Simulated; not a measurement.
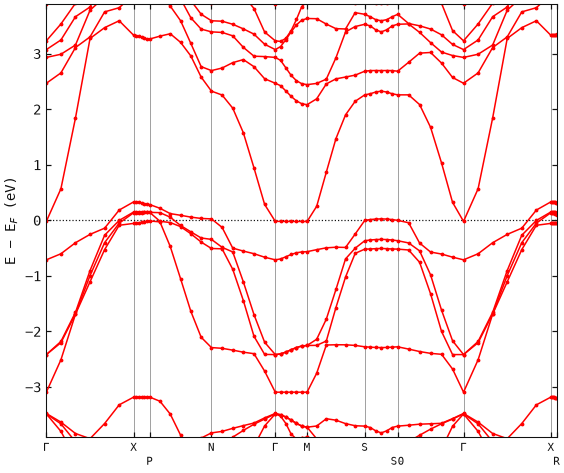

The picture comes from a calculation with the program.

Band structure. Energies are counted from the Fermi level. The path runs straight from each named point to the next. The path has few k points, so lines between them are rough.

Question: Which Bravais lattice do the labels of the path belong to?

Answer: A body-centred tetragonal lattice: the path Γ–X–P–N–Γ–M–S–S0–Γ–X–R runs through the special points of its Brillouin zone.

Input of the run:

```
crystal:
  lattice:
    - [0.0, 3.81903162, 0.0]
    - [3.81903162, 0.0, 0.0]
    - [1.90951581, 1.90951581, -7.42089708]
  atoms:
    - { symbol: Rh, position: [0.5, 0.5, 0.0] }
    - { symbol: Cl, position: [0.31738, 0.31738, 0.36524] }
    - { symbol: Cl, position: [0.68262, 0.68262, 0.63476] }
    - { symbol: Ca, position: [0.10434, 0.10434, 0.79132] }
    - { symbol: Ca, position: [0.89566, 0.89566, 0.20868] }
    - { symbol: O, position: [0.5, 0.0, 0.0] }
    - { symbol: O, position: [0.0, 0.5, 0.0] }
  symmetry: { tolerance: 0.0003 }
kpoints:
  mp_grid: { grid: [9, 9, 9], shift: [0, 0, 0] }
  band_path:
    path:
      - [0.0, 0.0, 0.0]
      - [0.5, 0.5, 0.5]
      - [0.5, 0.5, 0.25]
      - [0.0, 0.5, 0.0]
      - [0.0, 0.0, 0.0]
      - [0.0, 0.0, -0.5]
      - [0.0, 0.46689423, -0.26655289]
      - [0.0, 0.53310577, 0.26655289]
      - [0.0, 0.0, 0.0]
      - [0.5, 0.5, 0.5]
      - [0.46689423, 0.53310577, 0.5]
    npoints: 6
magnetization:
  spin_polarized: false
scf:
  occupations: { method: fermi_dirac }
  lower_state_search: "off"
  max_iter: 200
hamiltonian:
  pseudopotentials: { kind: paw }
  xc: revpbe
basis:
  ecutwfc: 420
  fft_grid_basis: typed
output:
  forces: true
  stress: true
  eigenvalues: true
  bader: true
  populations: true
  elf: true
  write_potential: true
  volumetric_format: npy
  dos:
    e_range: [-12, 8]
    de: 0.05
    projected: { site_lists: { Ca: [Ca], Cl: [Cl], O: [O], Rh: [Rh] } }
checkpoint:
  read: saved_state
```

Question: Does this material conduct, going by its bands?

Answer: A metal: bands cross the Fermi level along this path.

The structure was built from a prototype or by substitution, so it need not be a known phase. The electron count is odd and the run has no spin polarisation, so a magnetic state may lie lower. The atoms aren't at rest in this cell (largest force 0.9 eV/Å), so the relaxed material can differ. The cell is at 18 GPa in this functional.

Timing: the run behind this (7 atoms in its input) took 68 s of wall time on 2 threads (processor not recorded). The program was a development build.
